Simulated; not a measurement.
# RuN: single-point calculation

RuN (2 atoms in the cell), computed with DFT, PBE, plane waves, PAW, Ueff = 20 eV on Ru d, no spin polarisation.

Some settings of this run were made unusual or wrong on purpose. Figures and captions count atoms from 1; the log counts them from 0 in places.

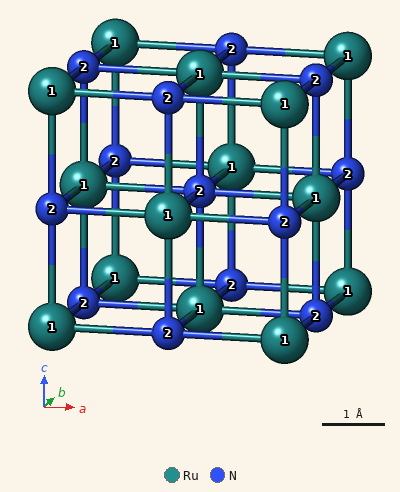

Figure 1. The input geometry (ball-and-stick view of the cell 4 times as large as that of the calculation, set on its symmetry axes, seen slightly off an axis; atoms are numbered from 1 in the order of the input). An atom can appear more than once, as a periodic image. Near neighbours in the periodic cell (some may lie outside the picture): Ru has 6 N at 1.96 Å; N has 6 Ru at 1.96 Å.

### The input
```yaml
crystal:
  lattice:
    - [0.0, 1.9556790243, 1.9556790243]
    - [1.9556790243, 0.0, 1.9556790243]
    - [1.9556790243, 1.9556790243, 0.0]
  atoms:
    - { symbol: Ru, position: [0.0, 0.0, 0.0] }
    - { symbol: "N", position: [0.5, 0.5, 0.5] }
kpoints:
  mp_grid: { grid: [17, 17, 17] }
scf:
  occupations: { method: fermi_dirac, width: 0.08 }
  max_iter: 60
hamiltonian:
  xc: pbe
  pseudopotentials: { kind: paw }
  hubbard: { sites: [{ species: Ru, l: d, u_eff: 20.0 }] }
output:
  forces: true
  stress: true
  eigenvalues: true
  populations: true
```

Machine: 1 thread of Arm Neoverse V1, 24 GiB of memory available, shared host.

Launched with:
```bash
dft run input.yaml --threads 1 --pin off --max-ram 2048MiB --backend cpu --events-out ev --progress --plain --runs-dir out
```

### Output
```
Ru: projections on atomic orbitals take those of the free atom [Ar 3d10] 4s2 4p6 4d7 5s1, of charge +0.00 (hamiltonian.pseudopotentials.projection_atoms); the dataset's partial waves leave at most 8.1e-6 of an orbital's norm unspanned inside its sphere
N: projections on atomic orbitals take those of the free atom [He] 2s2 2p3, of charge +0.00 (hamiltonian.pseudopotentials.projection_atoms); the dataset's partial waves leave at most 9.3e-9 of an orbital's norm unspanned inside its sphere
Engine: dft, aarch64-unknown-linux-gnu
Pseudopotentials: kind: paw
Pseudopotential: Ru, paw, valence charge 16, recommended cutoff 420 eV (normal), Ru.paw
Pseudopotential: N, paw, valence charge 5, recommended cutoff 420 eV (normal), N.paw
Functional definition: PBE
  parameter kappa = 0.804
  parameter beta = 0.06672455060314922
  exchange = pbe_x(kappa = kappa, mu = beta*pi^2/3)
  correlation = pbe_c(beta = beta)
Crystal: 2 atoms, lattice volume = 14.960 Å³
Basis set: ecut = 420 eV, 283 PW (Γ), exchange–correlation on 40×40×40 points (8 copies of the dense FFT grid, shifted against one another)
Bands: 15, of which v1, the nominal top of the filled ones, is band 11 counted from 1 (10 counted from 0)
Symmetry: 48 space group operations
Space group: Fm-3m (ITA 225), of the structure as read, at distance tolerance 2.5e-5 Å
k-points: 165 of 4913
Non-local potential: Ru, projectors of the file, l = 0: 3, l = 1: 2, l = 2: 2, l = 3: 1
Non-local potential: N, projectors of the file, l = 0: 2, l = 1: 2, l = 2: 1
PAW form: soft (Blöchl's): semilocal exchange-correlation on the pseudo side does not see the compensation charge
PAW one-centre angular grid: Ru, 590 points (default); XC on 64 Gauss nodes
PAW one-centre angular grid: N, 110 points (default); XC on 64 Gauss nodes
Initial density: superposition of atomic densities (chi_scale 0.1, normalization cell, long waves kept (reshape's long-wave potential 0.00 eV rms))
Initial wavefunctions: pseudopotential atomic-orbital guess
Functional: x = pbe(κ = 0.804, μ = 0.2195149727645171), c = pbe(β = 0.06672455060314922)
iter 1 solved again at ethr=6.95e-4 eV; its pass at ethr=3.10e-3 eV (dr2=1.46e-1 eV) is discarded
SCF iter   1: F=—  HF=-6238.620417 eV  |F-HF|=—  |Δ(HF+E_count)|=         —  Δρ=7.61e-2  dr2=1.46e-1  ethr=6.95e-4  ⟨swp⟩=1.0  Hψ=15620  notcnv=0
preconditioner: auto → none  [metal: Δε(μ)=0.008 eV  Ē_g=26.170 eV  σ=0.080 eV  W_gap=0.03  n_scr=8 (ndim 8)  ℏωp=41.8 eV  f_vac=0.000  D(μ)=2.04/eV (n_scr^D=26)  sad-step TF]
SCF iter   2: F=—  HF=-6240.710790 eV  |F-HF|=—  |Δ(HF+E_count)|=    2.09e0  Δρ=8.16e-2  dr2=1.62e-1  ethr=6.95e-4  ⟨swp⟩=2.1  Hψ=3054  notcnv=0
SCF iter   3: F=—  HF=-6243.920103 eV  |F-HF|=—  |Δ(HF+E_count)|=    3.21e0  Δρ=6.08e-2  dr2=2.65e-1  ethr=6.95e-4  ⟨swp⟩=3.5  Hψ=5411  notcnv=0
SCF iter   4: F=—  HF=-6244.960411 eV  |F-HF|=—  |Δ(HF+E_count)|=    1.04e0  Δρ=1.32e-1  dr2=2.55e0  ethr=6.95e-4  ⟨swp⟩=3.2  Hψ=6686  notcnv=0  recentre
SCF iter   5: F=—  HF=-6244.644597 eV  |F-HF|=—  |Δ(HF+E_count)|=   3.16e-1  Δρ=2.25e-2  dr2=1.20e-2  ethr=6.95e-4  ⟨swp⟩=3.2  Hψ=6274  notcnv=0
SCF iter   6: F=—  HF=-6244.896798 eV  |F-HF|=—  |Δ(HF+E_count)|=   2.52e-1  Δρ=6.82e-3  dr2=7.23e-3  ethr=5.73e-5  ⟨swp⟩=2.9  Hψ=5303  notcnv=0
SCF iter   7: F=—  HF=-6244.895688 eV  |F-HF|=—  |Δ(HF+E_count)|=   1.11e-3  Δρ=2.53e-3  dr2=4.84e-4  ethr=3.44e-5  ⟨swp⟩=1.0  Hψ=3756  notcnv=0
SCF iter   8: F=—  HF=-6244.896212 eV  |F-HF|=—  |Δ(HF+E_count)|=   5.24e-4  Δρ=9.49e-4  dr2=9.11e-5  ethr=2.30e-6  ⟨swp⟩=2.0  Hψ=3952  notcnv=0
SCF iter   9: F=—  HF=-6244.896348 eV  |F-HF|=—  |Δ(HF+E_count)|=   1.35e-4  Δρ=2.23e-4  dr2=5.10e-6  ethr=4.34e-7  ⟨swp⟩=2.1  Hψ=3561  notcnv=0
SCF iter  10: F=—  HF=-6244.896356 eV  |F-HF|=—  |Δ(HF+E_count)|=   8.03e-6  Δρ=3.71e-5  dr2=1.28e-7  ethr=2.43e-8  ⟨swp⟩=2.1  Hψ=3673  notcnv=0
SCF iter  11: F=-6244.896356 eV  HF=-6244.896356 eV  |F-HF|=2.70e-10  |Δ(HF+E_count)|=   2.42e-7  Δρ=2.37e-6  dr2=4.36e-10  ethr=4.76e-10  ⟨swp⟩=5.8  Hψ=11563  notcnv=0
SCF 1 converged in 11 iterations: F = -6244.896356 eV  dr2 = 4.36e-10
  greatest PAW one-centre occupation: 0.998 electrons in one spin orbital (limit 2), on the Ru atom at site 0 (counted from 0), in its partial waves of l = 0
```

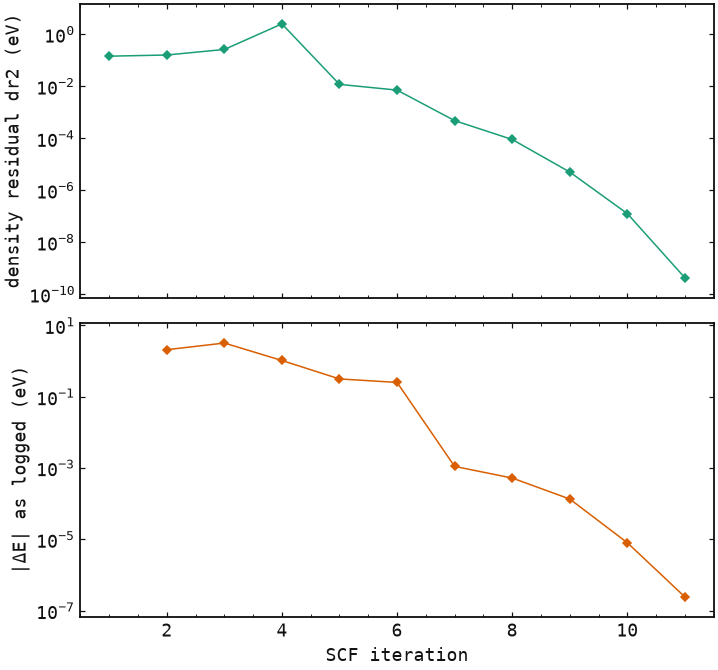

Figure 2. Convergence of the self-consistent field: density residual dr2 and size of the energy change against the SCF iteration. The residual comes down, with one marked jump up, by a factor of about 10, at step 4.

```
SCF converged after 11 iterations
Free energy (F): -6244.896356 eV
Harris-Foulkes:  -6244.896356 eV  (|F-HF|=2.70e-10)
Internal energy: -6244.859486 eV  (E = F + TS)
E sigma→0 (E₀):  -6244.877921 eV
Entropy (-TS):   -0.036870 eV (-18.435 meV/atom)
Fermi energy:    25.282634 eV
--- Per-component energies (eV) ---
  E_band       = 48.991276
  E_kinetic    = 674.645860
  E_local      = -1171.462991  (includes V_loc(G=0)·N_el)
  E_nonlocal   = 402.674750
  E_hartree    = 382.064284
  E_xc         = -256.120969
  E_vxc        = -323.096659  (∫ρ·V_xc dr)
  E_hubbard    = 9.547109  (on-site DFT+U / exact-exchange correction)
  E_vhub       = -50.129545  (the Hubbard potential's part of the band-sum identity)
  E_paw        = -3593.739531  (= ΣΔE_a)
  E_vpaw       = -247.767969  (= ΣTr[D̂ρ^β])
  E_aug_tail   = -0.000108  (compensation charges beyond the density's cutoff)
  E_ewald      = -2692.467890
  E_smearing   = -0.036870  (= −TS)
  E_closure    = 0.000000  (closes the sum)
  Σ components = -6244.896356   (vs F -6244.896356, Δ=0.00e0)
--- Forces (eV/Å), atoms counted from 1 ---
  atom   1  Ru    -0.00000000    -0.00000000    -0.00000000
  atom   2  N      0.00000000     0.00000000     0.00000000
  max |Σ_I F_I| component: 2.01e-30 eV/Å
--- Stress (GPa, compression-positive) ---
      241.310614       0.000000      -0.000000
        0.000000     241.310614       0.000000
        0.000000      -0.000000     241.310614
  P = ⅓ Tr σ = 241.3106 GPa (2413.106 kbar)
--- Band table (eV; the first three rows and the last of 165) ---
  k-point 0: bands = ["-45.0496", "-14.7944", "-14.7944", "-14.7944", "8.3321", "14.6808", "14.6808", "14.6808", "24.9040", "24.9040", "24.9040", "30.2687", "30.2687", "35.5236", "40.2960"]
  k-point 1: bands = ["-45.0448", "-14.8351", "-14.7984", "-14.7984", "8.4337", "14.5842", "14.7423", "14.7423", "24.7044", "24.7044", "24.8195", "30.6054", "30.6054", "35.7207", "40.5229"]
  k-point 2: bands = ["-45.0325", "-14.9493", "-14.8096", "-14.8096", "8.7215", "14.3189", "14.9185", "14.9185", "24.2421", "24.2421", "24.6176", "31.4756", "31.4756", "36.2392", "41.1402"]
  k-point 164: bands = ["-44.8478", "-15.5424", "-15.4829", "-15.1366", "11.7538", "13.5891", "14.1265", "19.6358", "21.0890", "24.4663", "24.6305", "34.3158", "34.9495", "42.3842", "43.0014"]
Occupation matrices written to [file]
--- Löwdin populations: 2 sites ---
  site symbol       q [e]
     0     Ru     15.2929
     1      N      5.6520
  spilling = 0.002624 (of n_electrons = 21.000000)
```

### File populations.tsv
```
# site	symbol	l	j	q
# orbitals = lowdin
# n_electrons = 21.000000
# spilling = 0.002624
# projection_atom_Ru: [Ar 3d10] 4s2 4p6 4d7 5s1
# projection_atom_N: [He] 2s2 2p3
0	Ru	0_4S	-	1.933537
0	Ru	0_5S	-	0.431241
0	Ru	1_4P	-	5.979753
0	Ru	2_4D	-	6.948387
1	N	0_2S	-	1.494704
1	N	1_2P	-	4.157263
```

### What the run reported

| quantity | value |
| --- | --- |
| outcome | converged |
| space group (tolerance 0.01 Å) | Fm-3m (225) |
| electrons treated | 21 |
| free energy | −6244.8964 eV |
| Fermi energy | 25.283 eV |
| pressure | 241.31 GPa |
| largest force (length of the vector) | under 0.001 eV/Å |
| wall time | 6.7 s |
| peak memory | 0.29 GiB |

The input was spoiled on purpose: an enormous or negative U (`hamiltonian.hubbard`). Such a U drives the occupations to unphysical values. The run converged all the same; its numbers are those of the faulty input and shouldn't be used.
